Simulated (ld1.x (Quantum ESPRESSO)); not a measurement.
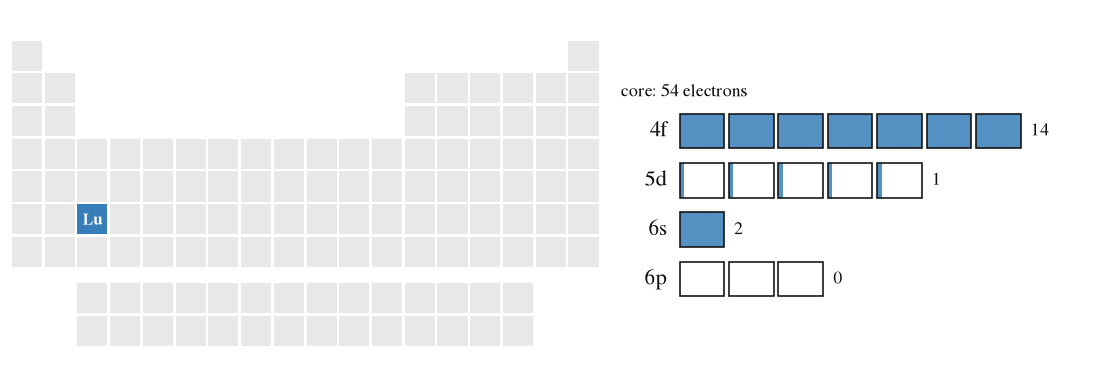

Left, the place of lutetium in the periodic table; right, the valence shells of the reference configuration: a box for each of the 2l + 1 orbitals, shaded by the share of the shell that is filled, with the electron count at the right.

## Pseudopotential generation: Lu (part 1 of 2)

- system: lutetium (Lu, Z = 71), core [Xe], reference valence 4f14 5d1 6s2 6p0, valence charge 17.
- method: TM potential, BP86, scalar-relativistic, made with ld1.x (Quantum ESPRESSO) 7.5

The input:
```
 &input
   title='Lu', zed=71., rel=1, dft='BP', iswitch=3,
   config='[Xe] 4f14 5d1 6s2 6p0',
   nld=4, rlderiv=3.80, eminld=-3.0, emaxld=5.0, deld=0.02
 /
 &inputp
   pseudotype=2, tm=.true., lloc=-1, rcloc=2.50,
   nlcc=.true., new_core_ps=.true., rcore=0.40,
   file_pseudopw='Lu.UPF', file_wfcaegen='ae.wfc', file_wfcncgen='nc.wfc', file_beta='beta', file_chi='chi'
 /
4
6S  1  0   2.00   0.00  2.90  2.90  0.0
6P  2  1   0.00   0.00  3.50  3.50  0.0
5D  3  2   1.00   0.00  3.10  3.10  0.0
4F  4  3  14.00   0.00  0.75  0.75  0.0
 &test
   configts(1)='4f14 5d1 6s2 6p0'
 /
```

Input of the test run:
```
 &input
   title='Lu', zed=71., rel=1, dft='BP', iswitch=2,
   config='[Xe] 4f14 5d1 6s2 6p0'
 /
 &test
   file_pseudo='Lu.UPF', nconf=8,
   configts(1)='4f14 5d1 6s2 6p0',
   configts(2)='4f14 5d1 6s1 6p0',
   configts(3)='4f14 5d1 6s0 6p0',
   configts(4)='4f14 5d0 6s0 6p0',
   configts(5)='4f13 5d0 6s0 6p0',
   configts(6)='4f14 5d1 6s1.5 6p0',
   configts(7)='4f14 5d1 6s0 6p2',
   configts(8)='4f14 5d0 6s2 6p0'
 /
```

Hardware: 1 CPU thread, shared host.

Run as:
```bash
ld1.x < Lu.in > Lu.out
```

Output:
```
     Program LD1 v.7.5
     --------------------------- All-electron run ----------------------------

     Lu
     scalar relativistic calculation

     atomic number is 71.00
     dft =BP   lsd =0 sic =0 latt =0  beta=0.20 tr2=1.0E-14
     Exchange-correlation= BP
                           (   1   1   1   1   0   0   0)
     mesh =1271 r(mesh) = 100.71756 a.u. xmin = -7.00 dx = 0.01250
     1 Ry =  13.60569312 eV, c = 137.03599908

     n l     nl                  e(Ry)          e(Ha)          e(eV)
     1 0     1S 1( 2.00)     -4649.1554     -2324.5777    -63254.9819
     2 0     2S 1( 2.00)      -791.3785      -395.6893    -10767.2533
     2 1     2P 1( 6.00)      -696.1595      -348.0798     -9471.7327
     3 0     3S 1( 2.00)      -179.3540       -89.6770     -2440.2352
     3 1     3P 1( 6.00)      -150.7834       -75.3917     -2051.5121
     4 0     4S 1( 2.00)       -35.7064       -17.8532      -485.8107
     4 1     4P 1( 6.00)       -26.3331       -13.1665      -358.2796
     3 2     3D 1(10.00)      -116.4945       -58.2473     -1584.9890
     5 0     5S 1( 2.00)        -4.4950        -2.2475       -61.1582
     5 1     5P 1( 6.00)        -2.3338        -1.1669       -31.7527
     4 2     4D 1(10.00)       -14.1112        -7.0556      -191.9929
     4 3     4F 1(14.00)        -0.7144        -0.3572        -9.7199
     5 2     5D 1( 1.00)        -0.1380        -0.0690        -1.8773
     6 0     6S 1( 2.00)        -0.3525        -0.1763        -4.7967
     6 1     6P 1( 0.00)        -0.1045        -0.0522        -1.4217

     final scf error:  7.3E-15 reached in  34 iterations

     Etot =  -29130.453031 Ry,  -14565.226516 Ha, -396340.004478 eV

     Ekin =   31834.995990 Ry,   15917.497995 Ha,  433137.186014 eV
     Encl =  -71786.056445 Ry,  -35893.028223 Ha, -976699.054502 eV
     Eh   =   11424.656400 Ry,    5712.328200 Ha,  155440.369016 eV
     Exc  =    -604.048977 Ry,    -302.024488 Ha,   -8218.505006 eV

     normalization and overlap integrals

     s(1S/1S) =  1.000000  <r> =   0.0193  <r2> =    0.0005  r(max) =   0.0121
     s(2S/2S) =  1.000000  <r> =   0.0818  <r2> =    0.0079  r(max) =   0.0689
     s(2P/2P) =  1.000000  <r> =   0.0729  <r2> =    0.0065  r(max) =   0.0564
     s(3S/3S) =  1.000000  <r> =   0.2126  <r2> =    0.0517  r(max) =   0.1969
     s(3P/3P) =  1.000000  <r> =   0.2123  <r2> =    0.0522  r(max) =   0.1920
     s(4S/4S) =  1.000000  <r> =   0.4779  <r2> =    0.2579  r(max) =   0.4437
     s(4P/4P) =  1.000000  <r> =   0.5078  <r2> =    0.2935  r(max) =   0.4664
     s(3D/3D) =  1.000000  <r> =   0.1925  <r2> =    0.0434  r(max) =   0.1572
     s(5S/5S) =  1.000000  <r> =   1.1710  <r2> =    1.5450  r(max) =   1.0380
     s(5P/5P) =  1.000000  <r> =   1.3953  <r2> =    2.2207  r(max) =   1.1910
     s(4D/4D) =  1.000000  <r> =   0.5475  <r2> =    0.3481  r(max) =   0.4782
     s(4F/4F) =  1.000000  <r> =   0.7247  <r2> =    0.7015  r(max) =   0.4664
     s(5D/5D) =  1.000000  <r> =   2.9044  <r2> =   10.7891  r(max) =   1.8447
     s(6S/6S) =  1.000000  <r> =   3.6272  <r2> =   15.0015  r(max) =   3.0414
     s(6P/6P) =  1.000000  <r> =   5.2635  <r2> =   32.1710  r(max) =   4.2623

     ------------------------ End of All-electron run ------------------------

     --------------------- Generating NC pseudopotential ---------------------

      Generating local potential from pseudized AE potential:
      Matching radius rcloc =   2.5000

      Local pseudo, rcloc= 2.490 Estimated cut-off energy=     3.97 Ry

      Computing core charge for nlcc:

       r > 0.40 : true rho core
      Core charge pseudized with two Bessel functions
      Integrated core pseudo-charge :  29.65

      Wfc   6S  rcut= 2.893  Using Troullier-Martins method

      Wfc   6P  rcut= 3.534  Using Troullier-Martins method

      Wfc   5D  rcut= 3.118  Using Troullier-Martins method

      Wfc   4F  rcut= 0.750  Using Troullier-Martins method

     ------------------- End of pseudopotential generation -------------------

     --------------------------- All-electron run ----------------------------

     Lu
     scalar relativistic calculation

     atomic number is 71.00
     dft =BP   lsd =0 sic =0 latt =0  beta=0.20 tr2=1.0E-14
     Exchange-correlation= BP
                           (   1   1   1   1   0   0   0)
     mesh =1271 r(mesh) = 100.71756 a.u. xmin = -7.00 dx = 0.01250
     1 Ry =  13.60569312 eV, c = 137.03599908

     n l     nl                  e(Ry)          e(Ha)          e(eV)
     1 0     1S 1( 2.00)     -4649.1554     -2324.5777    -63254.9819
     2 0     2S 1( 2.00)      -791.3785      -395.6893    -10767.2533
     2 1     2P 1( 6.00)      -696.1595      -348.0798     -9471.7327
     3 0     3S 1( 2.00)      -179.3540       -89.6770     -2440.2352
     3 1     3P 1( 6.00)      -150.7834       -75.3917     -2051.5121
     4 0     4S 1( 2.00)       -35.7064       -17.8532      -485.8107
     4 1     4P 1( 6.00)       -26.3331       -13.1665      -358.2796
     3 2     3D 1(10.00)      -116.4945       -58.2473     -1584.9890
     5 0     5S 1( 2.00)        -4.4950        -2.2475       -61.1582
     5 1     5P 1( 6.00)        -2.3338        -1.1669       -31.7527
     4 2     4D 1(10.00)       -14.1112        -7.0556      -191.9929
     4 3     4F 1(14.00)        -0.7144        -0.3572        -9.7199
     5 2     5D 1( 1.00)        -0.1380        -0.0690        -1.8773
     6 0     6S 1( 2.00)        -0.3525        -0.1763        -4.7967
     6 1     6P 1( 0.00)        -0.1045        -0.0522        -1.4217

     final scf error:  7.3E-15 reached in  34 iterations

     Etot =  -29130.453031 Ry,  -14565.226516 Ha, -396340.004478 eV

     Ekin =   31834.995990 Ry,   15917.497995 Ha,  433137.186014 eV
     Encl =  -71786.056445 Ry,  -35893.028223 Ha, -976699.054502 eV
     Eh   =   11424.656400 Ry,    5712.328200 Ha,  155440.369016 eV
     Exc  =    -604.048977 Ry,    -302.024488 Ha,   -8218.505006 eV

     normalization and overlap integrals

     s(1S/1S) =  1.000000  <r> =   0.0193  <r2> =    0.0005  r(max) =   0.0121
     s(2S/2S) =  1.000000  <r> =   0.0818  <r2> =    0.0079  r(max) =   0.0689
     s(2P/2P) =  1.000000  <r> =   0.0729  <r2> =    0.0065  r(max) =   0.0564
     s(3S/3S) =  1.000000  <r> =   0.2126  <r2> =    0.0517  r(max) =   0.1969
     s(3P/3P) =  1.000000  <r> =   0.2123  <r2> =    0.0522  r(max) =   0.1920
     s(4S/4S) =  1.000000  <r> =   0.4779  <r2> =    0.2579  r(max) =   0.4437
     s(4P/4P) =  1.000000  <r> =   0.5078  <r2> =    0.2935  r(max) =   0.4664
     s(3D/3D) =  1.000000  <r> =   0.1925  <r2> =    0.0434  r(max) =   0.1572
     s(5S/5S) =  1.000000  <r> =   1.1710  <r2> =    1.5450  r(max) =   1.0380
     s(5P/5P) =  1.000000  <r> =   1.3953  <r2> =    2.2207  r(max) =   1.1910
     s(4D/4D) =  1.000000  <r> =   0.5475  <r2> =    0.3481  r(max) =   0.4782
     s(4F/4F) =  1.000000  <r> =   0.7247  <r2> =    0.7015  r(max) =   0.4664
     s(5D/5D) =  1.000000  <r> =   2.9044  <r2> =   10.7891  r(max) =   1.8447
     s(6S/6S) =  1.000000  <r> =   3.6272  <r2> =   15.0015  r(max) =   3.0414
     s(6P/6P) =  1.000000  <r> =   5.2635  <r2> =   32.1710  r(max) =   4.2623

     ------------------------ End of All-electron run ------------------------

     Computing logarithmic derivative in   3.78517
     Computing logarithmic derivative in   3.78517
     Computing the partial wave expansion
     R is outside the sphere for l=    0 j= 0.00
     R is outside the sphere for l=    1 j= 0.00
     R is outside the sphere for l=    2 j= 0.00
     R is outside the sphere for l=    3 j= 0.00

     ---------------------- Testing the pseudopotential ----------------------

     Lu
     scalar relativistic calculation

     atomic number is 71.00   valence charge is 17.00
     dft =BP   lsd =0 sic =0 latt =0  beta=0.20 tr2=1.0E-14
     mesh =1271 r(mesh) = 100.71756 xmin = -7.00 dx = 0.01250

     n l     nl             e AE (Ry)        e PS (Ry)    De AE-PS (Ry)
     4 3     4F   1(14.00)       -0.71440       -0.71404       -0.00036
     3 2     5D   1( 1.00)       -0.13798       -0.13798        0.00000
     1 0     6S   1( 2.00)       -0.35255       -0.35255        0.00000
     2 1     6P   1( 0.00)       -0.10449       -0.10449       -0.00000

     eps = 5.3E-15  iter =  8

     Etot =  -29130.453031 Ry,  -14565.226516 Ha, -396340.004478 eV
     Etotps =  -383.968254 Ry,    -191.984127 Ha,   -5224.154231 eV

     Ekin =     718.530691 Ry,     359.265345 Ha,    9776.108078 eV
     Encl =    -588.100689 Ry,    -294.050344 Ha,   -8001.517495 eV
     Ehrt =     283.601200 Ry,     141.800600 Ha,    3858.590893 eV
     Ecxc =    -152.628498 Ry,     -76.314249 Ha,   -2076.616501 eV
     (Ecc =     -93.384033 Ry,     -46.692017 Ha,   -1270.554501 eV)
     Epseu=    -645.370958 Ry,    -322.685479 Ha,   -8780.719205 eV

     ---------------------- End of pseudopotential test ----------------------
```

Output of the test run (extracts):
```
     ---------------------- Testing the pseudopotential ----------------------

     Lu
     scalar relativistic calculation

     atomic number is 71.00   valence charge is 17.00
     dft =BP   lsd =0 sic =0 latt =0  beta=0.20 tr2=1.0E-14
     mesh =1271 r(mesh) = 100.71756 xmin = -7.00 dx = 0.01250

     n l     nl             e AE (Ry)        e PS (Ry)    De AE-PS (Ry)
     4 3     4F   1(14.00)       -0.71440       -0.71404       -0.00036
     3 2     5D   1( 1.00)       -0.13798       -0.13798        0.00000
     1 0     6S   1( 2.00)       -0.35255       -0.35255        0.00000
     2 1     6P   1( 0.00)       -0.10449       -0.10449       -0.00000

     eps = 5.3E-15  iter =  7

     Etot =  -29130.453031 Ry,  -14565.226516 Ha, -396340.004478 eV
     Etotps =  -383.968253 Ry,    -191.984127 Ha,   -5224.154224 eV

     Ekin =     718.530695 Ry,     359.265347 Ha,    9776.108131 eV
     Encl =    -588.100688 Ry,    -294.050344 Ha,   -8001.517480 eV
     Ehrt =     283.601199 Ry,     141.800599 Ha,    3858.590882 eV
     Ecxc =    -152.628498 Ry,     -76.314249 Ha,   -2076.616502 eV
     (Ecc =     -93.384033 Ry,     -46.692017 Ha,   -1270.554501 eV)
     Epseu=    -645.370962 Ry,    -322.685481 Ha,   -8780.719255 eV

     ---------------------- End of pseudopotential test ----------------------

     ---------------------- Testing the pseudopotential ----------------------

     Lu
     scalar relativistic calculation

     atomic number is 71.00   valence charge is 17.00
     dft =BP   lsd =0 sic =0 latt =0  beta=0.20 tr2=1.0E-14
     mesh =1271 r(mesh) = 100.71756 xmin = -7.00 dx = 0.01250

     n l     nl             e AE (Ry)        e PS (Ry)    De AE-PS (Ry)
     4 3     4F   1(14.00)       -1.21091       -1.20915       -0.00177
     3 2     5D   1( 1.00)       -0.59137       -0.59329        0.00191
     1 0     6S   1( 1.00)       -0.76538       -0.76670        0.00133
     2 1     6P   1( 0.00)       -0.45166       -0.45331        0.00164

     eps = 8.4E-16  iter =  9

     Etot =  -29129.898918 Ry,  -14564.949459 Ha, -396332.465380 eV
     Etotps =  -383.413349 Ry,    -191.706674 Ha,   -5216.604361 eV
     dEtot_ae =       0.554113 Ry
     dEtot_ps =       0.554905 Ry,   Delta E=      -0.000791 Ry

     Ekin =     718.798643 Ry,     359.399321 Ha,    9779.753750 eV
     Encl =    -579.670667 Ry,    -289.835333 Ha,   -7886.821206 eV
     Ehrt =     275.506284 Ry,     137.753142 Ha,    3748.453953 eV
     Ecxc =    -152.312079 Ry,     -76.156040 Ha,   -2072.311410 eV
     (Ecc =     -93.384033 Ry,     -46.692017 Ha,   -1270.554501 eV)
     Epseu=    -645.735529 Ry,    -322.867765 Ha,   -8785.679448 eV

     ---------------------- End of pseudopotential test ----------------------

     ---------------------- Testing the pseudopotential ----------------------

     Lu
     scalar relativistic calculation

     atomic number is 71.00   valence charge is 17.00
     dft =BP   lsd =0 sic =0 latt =0  beta=0.20 tr2=1.0E-14
     mesh =1271 r(mesh) = 100.71756 xmin = -7.00 dx = 0.01250

     n l     nl             e AE (Ry)        e PS (Ry)    De AE-PS (Ry)
     4 3     4F   1(14.00)       -1.79355       -1.78628       -0.00727  !
     3 2     5D   1( 1.00)       -1.11086       -1.11590        0.00504  !
     1 0     6S   1( 0.00)       -1.20443       -1.20443        0.00000
     2 1     6P   1( 0.00)       -0.82159       -0.83530        0.01370  !

     eps = 1.9E-16  iter =  9

     Etot =  -29128.912986 Ry,  -14564.456493 Ha, -396319.051101 eV
     Etotps =  -382.424733 Ry,    -191.212367 Ha,   -5203.153561 eV
     dEtot_ae =       1.540045 Ry
     dEtot_ps =       1.543520 Ry,   Delta E=      -0.003475 Ry

     Ekin =     719.046916 Ry,     359.523458 Ha,    9783.131683 eV
     Encl =    -569.814562 Ry,    -284.907281 Ha,   -7752.722068 eV
     Ehrt =     266.599442 Ry,     133.299721 Ha,    3627.270197 eV
     Ecxc =    -151.989000 Ry,     -75.994500 Ha,   -2067.915693 eV
     (Ecc =     -93.384033 Ry,     -46.692017 Ha,   -1270.554501 eV)
     Epseu=    -646.267529 Ry,    -323.133765 Ha,   -8792.917680 eV

     ---------------------- End of pseudopotential test ----------------------

     ---------------------- Testing the pseudopotential ----------------------

     Lu
     scalar relativistic calculation

     atomic number is 71.00   valence charge is 17.00
     dft =BP   lsd =0 sic =0 latt =0  beta=0.20 tr2=1.0E-14
     mesh =1271 r(mesh) = 100.71756 xmin = -7.00 dx = 0.01250

     n l     nl             e AE (Ry)        e PS (Ry)    De AE-PS (Ry)
     4 3     4F   1(14.00)       -2.66825       -2.70389        0.03564  !
     3 2     5D   1( 0.00)       -1.83997       -1.86820        0.02823  !
     1 0     6S   1( 0.00)       -1.77334       -2.26323        0.48988  !
     2 1     6P   1( 0.00)       -1.30804       -1.43623        0.12820  !

     eps = 5.7E-17  iter =  9

     Etot =  -29127.447039 Ry,  -14563.723520 Ha, -396299.105869 eV
     Etotps =  -380.943069 Ry,    -190.471534 Ha,   -5182.994488 eV
     dEtot_ae =       3.005992 Ry
     dEtot_ps =       3.025185 Ry,   Delta E=      -0.019192 Ry

     Ekin =     719.303715 Ry,     359.651858 Ha,    9786.625613 eV
     Encl =    -553.991376 Ry,    -276.995688 Ha,   -7537.436655 eV
     Ehrt =     253.317232 Ry,     126.658616 Ha,    3446.556519 eV
     Ecxc =    -151.296756 Ry,     -75.648378 Ha,   -2058.497237 eV
     (Ecc =     -93.384033 Ry,     -46.692017 Ha,   -1270.554501 eV)
     Epseu=    -648.275883 Ry,    -324.137942 Ha,   -8820.242728 eV

     ---------------------- End of pseudopotential test ----------------------

     ---------------------- Testing the pseudopotential ----------------------

     Lu
     scalar relativistic calculation

     atomic number is 71.00   valence charge is 17.00
     dft =BP   lsd =0 sic =0 latt =0  beta=0.20 tr2=1.0E-14
     mesh =1271 r(mesh) = 100.71756 xmin = -7.00 dx = 0.01250

     n l     nl             e AE (Ry)        e PS (Ry)    De AE-PS (Ry)
     4 3     4F   1(13.00)       -4.23841       -4.60680        0.36839  !
     3 2     5D   1( 0.00)       -2.83717       -2.92965        0.09248  !
     1 0     6S   1( 0.00)       -2.52092       -2.52092        0.00000
     2 1     6P   1( 0.00)       -1.95539       -1.95539        0.00000

     eps = 4.4E-15  iter =  9

     Etot =  -29124.005912 Ry,  -14562.002956 Ha, -396252.286947 eV
     Etotps =  -377.311955 Ry,    -188.655978 Ha,   -5133.590677 eV
     dEtot_ae =       6.447120 Ry
     dEtot_ps =       6.656298 Ry,   Delta E=      -0.209178 Ry

     Ekin =     695.961443 Ry,     347.980721 Ha,    9469.037812 eV
     Encl =    -523.542490 Ry,    -261.771245 Ha,   -7123.158449 eV
     Ehrt =     227.370893 Ry,     113.685446 Ha,    3093.538590 eV
     Ecxc =    -148.597986 Ry,     -74.298993 Ha,   -2021.778593 eV
     (Ecc =     -93.384033 Ry,     -46.692017 Ha,   -1270.554501 eV)
     Epseu=    -628.503815 Ry,    -314.251908 Ha,   -8551.230038 eV

     ---------------------- End of pseudopotential test ----------------------

     ---------------------- Testing the pseudopotential ----------------------

     Lu
     scalar relativistic calculation

     atomic number is 71.00   valence charge is 17.00
     dft =BP   lsd =0 sic =0 latt =0  beta=0.20 tr2=1.0E-14
     mesh =1271 r(mesh) = 100.71756 xmin = -7.00 dx = 0.01250

     n l     nl             e AE (Ry)        e PS (Ry)    De AE-PS (Ry)
     4 3     4F   1(14.00)       -0.94938       -0.94867       -0.00071
     3 2     5D   1( 1.00)       -0.35363       -0.35442        0.00079
     1 0     6S   1( 1.50)       -0.55197       -0.55254        0.00057
     2 1     6P   1( 0.00)       -0.27062       -0.27100        0.00038

     eps = 3.8E-15  iter =  9

     Etot =  -29130.227686 Ry,  -14565.113843 Ha, -396336.938502 eV
     Etotps =  -383.742697 Ry,    -191.871349 Ha,   -5221.085379 eV
     dEtot_ae =       0.225345 Ry
     dEtot_ps =       0.225556 Ry,   Delta E=      -0.000211 Ry

     Ekin =     718.668364 Ry,     359.334182 Ha,    9777.981211 eV
     Encl =    -584.109540 Ry,    -292.054770 Ha,   -7947.215147 eV
     Ehrt =     279.705088 Ry,     139.852544 Ha,    3805.581589 eV
     Ecxc =    -152.475824 Ry,     -76.237912 Ha,   -2074.539274 eV
     (Ecc =     -93.384033 Ry,     -46.692017 Ha,   -1270.554501 eV)
     Epseu=    -645.530785 Ry,    -322.765392 Ha,   -8782.893758 eV

     ---------------------- End of pseudopotential test ----------------------

     ---------------------- Testing the pseudopotential ----------------------

     Lu
     scalar relativistic calculation

     atomic number is 71.00   valence charge is 17.00
     dft =BP   lsd =0 sic =0 latt =0  beta=0.20 tr2=1.0E-14
     mesh =1271 r(mesh) = 100.71756 xmin = -7.00 dx = 0.01250

     n l     nl             e AE (Ry)        e PS (Ry)    De AE-PS (Ry)
     4 3     4F   1(14.00)       -0.92178       -0.92149       -0.00030
     3 2     5D   1( 1.00)       -0.29323       -0.29443        0.00120
     1 0     6S   1( 0.00)       -0.46879       -0.48024        0.01145  !
     2 1     6P   1( 2.00)       -0.19221       -0.19117       -0.00103

     eps = 6.2E-15  iter = 13

     Etot =  -29129.929183 Ry,  -14564.964591 Ha, -396332.877158 eV
     Etotps =  -383.443184 Ry,    -191.721592 Ha,   -5217.010296 eV
     dEtot_ae =       0.523848 Ry
     dEtot_ps =       0.525069 Ry,   Delta E=      -0.001221 Ry

     Ekin =     719.176609 Ry,     359.588304 Ha,    9784.896242 eV
     Encl =    -584.528774 Ry,    -292.264387 Ha,   -7952.919117 eV
     Ehrt =     280.305056 Ry,     140.152528 Ha,    3813.744571 eV
     Ecxc =    -152.464125 Ry,     -76.232063 Ha,   -2074.380099 eV
     (Ecc =     -93.384033 Ry,     -46.692017 Ha,   -1270.554501 eV)
     Epseu=    -645.931950 Ry,    -322.965975 Ha,   -8788.351893 eV

     ---------------------- End of pseudopotential test ----------------------

     ---------------------- Testing the pseudopotential ----------------------

     Lu
     scalar relativistic calculation

     atomic number is 71.00   valence charge is 17.00
     dft =BP   lsd =0 sic =0 latt =0  beta=0.20 tr2=1.0E-14
     mesh =1271 r(mesh) = 100.71756 xmin = -7.00 dx = 0.01250

     n l     nl             e AE (Ry)        e PS (Ry)    De AE-PS (Ry)
     4 3     4F   1(14.00)       -1.36756       -1.67469        0.30712  !
     3 2     5D   1( 0.00)       -0.68742       -0.68742        0.00000
     1 0     6S   1( 2.00)       -0.82550       -0.82550        0.00000
     2 1     6P   1( 0.00)       -0.49060       -0.49060        0.00000

     eps = 2.6E-22  iter =  6

     Etot =  -29130.055573 Ry,  -14565.027786 Ha, -396334.596780 eV
     Etotps =  -118.480642 Ry,     -59.240321 Ha,   -1612.011250 eV
     dEtot_ae =       0.397459 Ry
     dEtot_ps =     265.487612 Ry,   Delta E=    -265.090153 Ry

     Ekin =     -25.096608 Ry,     -12.548304 Ha,    -341.456749 eV
     Encl =       0.000000 Ry,       0.000000 Ha,       0.000000 eV
     Ehrt =       0.000000 Ry,       0.000000 Ha,       0.000000 eV
     Ecxc =     -93.384033 Ry,     -46.692017 Ha,   -1270.554501 eV
     (Ecc =     -93.384033 Ry,     -46.692017 Ha,   -1270.554501 eV)

     ---------------------- End of pseudopotential test ----------------------
```

(Continued in part 2.) Outcome of the run: generated, with a ghost state; 4f isn't converged at 400 Ry in the Bessel test.

Run time: the run behind this took 1.9 s of wall time on one thread (processor not recorded).
